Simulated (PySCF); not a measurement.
**What a change does: NMR shielding calculation on C₄H₇Al**

System: C₄H₇Al.
Method of run A: GIAO PBE0/pcSseg-2 NMR shielding, non-relativistic, gas phase (PySCF 2.14.0).

The geometry comes from this level: PBE0-D3(BJ)/def2-SVP. Text and figures count atoms from 1; the logs count them from 0 in places.

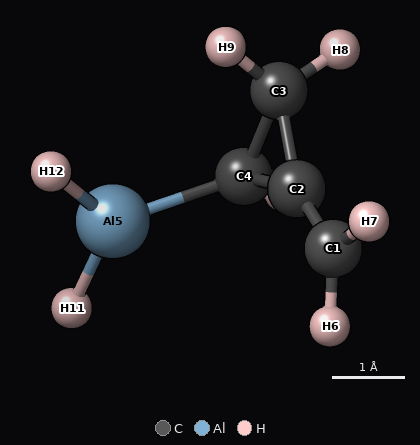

The input geometry (ball-and-stick view, seen at a tilt; atoms are numbered from 1 in the order of the input). Sticks mark near contacts. Bond lengths as drawn: Al–C 1.94 Å, Al–H 1.59 Å, C–C 1.33 to 1.54 Å and C–H 1.09 to 1.10 Å.

### The input, run A
```
{"job": {"kind": "nmr", "xc": "PBE0", "basis": "pcSseg-2", "pop": false}, "charge": 0, "multiplicity": 1}
C     -1.282078     1.447281    -0.119639
C     -0.756038     0.230710    -0.058500
C     -0.735495    -1.082546     0.564720
C      0.248015    -0.721472    -0.567912
Al     2.026592    -0.093625    -0.099912
H     -0.936112     2.180838    -0.854093
H     -2.091797     1.744824     0.552611
H     -1.550272    -1.772154     0.317687
H     -0.346857    -1.195401     1.584291
H      0.037266    -1.161366    -1.551653
H      3.095492     0.266389    -1.221855
H      2.330618     0.127962     1.445824
```

The first line tells a small driver script what to run in PySCF; the rest is the geometry in Å.

Launched with:
```bash
OMP_NUM_THREADS=1 python <driver script> task.json out
```

Hardware: 1 CPU thread, shared host.

### Output (run A)
```
coarse grid: 10312 points
cycle   1  E = -398.6927228082  dE =  4.581e-01  |g| = 3.759e-01  |ddm| = 2.507e+00
cycle   2  E = -398.6856894091  dE =  7.033e-03  |g| = 4.108e-01  |ddm| = 7.001e-01
cycle   3  E = -398.7309105967  dE = -4.522e-02  |g| = 6.144e-02  |ddm| = 3.851e-01
cycle   4  E = -398.7314526463  dE = -5.420e-04  |g| = 3.997e-02  |ddm| = 6.928e-02
cycle   5  E = -398.7318409914  dE = -3.883e-04  |g| = 7.196e-03  |ddm| = 3.012e-02
cycle   6  E = -398.7318530287  dE = -1.204e-05  |g| = 2.059e-03  |ddm| = 7.806e-03
cycle   7  E = -398.7318540520  dE = -1.023e-06  |g| = 4.159e-04  |ddm| = 2.543e-03
final grid: 94328 points
cycle   8  E = -398.7377587124  dE = -6.005e-05  |g| = 6.517e-03  |ddm| = 5.017e-02
cycle   9  E = -398.7377515138  dE =  7.199e-06  |g| = 8.355e-03  |ddm| = 1.156e-02
cycle  10  E = -398.7377697625  dE = -1.825e-05  |g| = 1.397e-03  |ddm| = 6.801e-03
cycle  11  E = -398.7377702233  dE = -4.608e-07  |g| = 2.645e-04  |ddm| = 1.067e-03
cycle  12  E = -398.7377702414  dE = -1.804e-08  |g| = 5.105e-05  |ddm| = 2.653e-04
cycle  13  E = -398.7377702419  dE = -4.854e-10  |g| = 1.502e-05  |ddm| = 6.900e-05
converged SCF energy = -398.7377702419

GIAO shielding tensors (ppm)
atom      isotropic    diamagn.    paramagn.     s11        s22        s33       span
  0 C       73.322     255.881    -182.559    -29.166     86.890    162.242    191.408
  1 C       40.516     256.048    -215.532    -53.895    -13.024    188.465    242.360
  2 C      173.646     247.014     -73.368    148.918    163.053    208.966     60.048
  3 C      174.056     253.883     -79.828    130.528    173.515    218.124     87.597
  4 Al     300.930     793.464    -492.535    250.436    290.407    361.946    111.511
  5 H       25.740      31.466      -5.726     23.456     23.794     29.970      6.514
  6 H       25.508      30.627      -5.119     23.181     23.707     29.635      6.454
  7 H       29.760      29.106       0.654     24.814     26.025     38.441     13.627
  8 H       29.887      29.969      -0.082     24.782     26.857     38.023     13.241
  9 H       30.208      30.878      -0.670     25.133     26.370     39.123     13.990
 10 H       26.053      28.496      -2.442     23.460     24.150     30.551      7.091
 11 H       26.788      28.911      -2.123     24.406     25.252     30.706      6.300
```

For run B the input was changed thus:
```diff
-"xc": "PBE0"
+"xc": "CAM-B3LYP"
```

How does run B compare with run A?

The total energies belong to different methods, so their difference says nothing on which is more stable or more accurate. The HOMO goes from −7.16 to −8.45 eV. The LUMO goes from −1.34 to −0.47 eV. Of all shieldings, the largest change is that of Al5, by −14.6 ppm. The functional changes from PBE0 to CAM-B3LYP. The SCF takes 12 iterations against 13.

### Output (run B)
```
coarse grid: 10312 points
cycle   1  E = -398.9199646225  dE =  5.629e-01  |g| = 3.186e-01  |ddm| = 2.446e+00
cycle   2  E = -398.9360258791  dE = -1.606e-02  |g| = 2.366e-01  |ddm| = 5.381e-01
cycle   3  E = -398.9495656056  dE = -1.354e-02  |g| = 4.025e-02  |ddm| = 2.124e-01
cycle   4  E = -398.9499237165  dE = -3.581e-04  |g| = 2.129e-02  |ddm| = 5.604e-02
cycle   5  E = -398.9500249632  dE = -1.012e-04  |g| = 5.912e-03  |ddm| = 1.900e-02
cycle   6  E = -398.9500332531  dE = -8.290e-06  |g| = 1.138e-03  |ddm| = 5.726e-03
final grid: 94328 points
cycle   7  E = -398.9609274788  dE = -4.100e-05  |g| = 3.217e-03  |ddm| = 3.162e-02
cycle   8  E = -398.9609281217  dE = -6.429e-07  |g| = 2.798e-03  |ddm| = 5.344e-03
cycle   9  E = -398.9609300725  dE = -1.951e-06  |g| = 2.646e-04  |ddm| = 2.361e-03
cycle  10  E = -398.9609300797  dE = -7.191e-09  |g| = 2.216e-04  |ddm| = 4.081e-04
cycle  11  E = -398.9609300912  dE = -1.151e-08  |g| = 2.890e-05  |ddm| = 1.651e-04
cycle  12  E = -398.9609300914  dE = -2.148e-10  |g| = 1.111e-05  |ddm| = 3.722e-05
converged SCF energy = -398.9609300914

GIAO shielding tensors (ppm)
atom      isotropic    diamagn.    paramagn.     s11        s22        s33       span
  0 C       71.402     253.111    -181.709    -34.389     87.025    161.570    195.960
  1 C       35.159     253.289    -218.129    -64.525    -19.185    189.188    253.712
  2 C      173.545     243.449     -69.904    148.354    163.218    209.063     60.709
  3 C      173.732     251.739     -78.008    130.639    172.354    218.203     87.564
  4 Al     286.281     792.776    -506.495    232.120    274.271    352.452    120.333
  5 H       25.897      31.435      -5.538     23.634     23.919     30.138      6.503
  6 H       25.672      30.873      -5.200     23.356     23.828     29.833      6.477
  7 H       29.889      29.511       0.378     24.992     26.165     38.511     13.519
  8 H       30.028      29.956       0.072     24.999     26.976     38.110     13.111
  9 H       30.425      30.955      -0.531     25.426     26.628     39.220     13.794
 10 H       26.238      28.407      -2.169     23.698     24.324     30.691      6.992
 11 H       26.939      28.699      -1.760     24.550     25.440     30.828      6.278
```

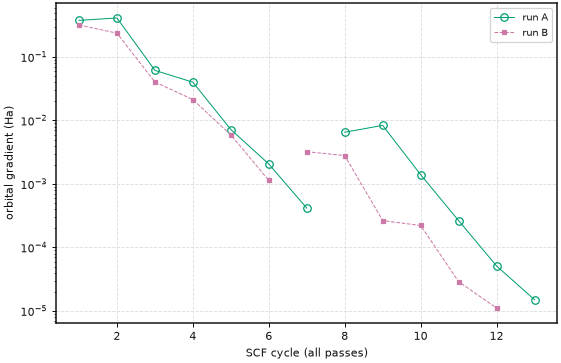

Convergence of the two runs: orbital gradient against the SCF cycle. A break in a curve parts two SCF passes (coarse and final grid). Run A takes 13 cycles in all, and run B takes 12.

### The two runs side by side

```tsv
quantity	run A	run B
outcome	converged	converged
total energy (hartree)	−398.737770	−398.960930
HOMO (eV)	−7.16	−8.45
LUMO (eV)	−1.34	−0.47
dipole moment (D)	0.84	0.82
shielding of C1 (ppm)	73.3	71.4
shielding of C2 (ppm)	40.5	35.2
shielding of C4 (ppm)	174.1	173.7
shielding of Al5 (ppm)	300.9	286.3
shielding of H7 (ppm)	25.5	25.7
shielding of H10 (ppm)	30.2	30.4
shielding of H11 (ppm)	26.1	26.2
SCF iterations	13	12
basis functions	285	285
wall time (shared host)	48 s	63 s
```

Hardware for the timed runs behind this: one thread of Intel Xeon Platinum 8259CL. The machines were shared with other jobs.
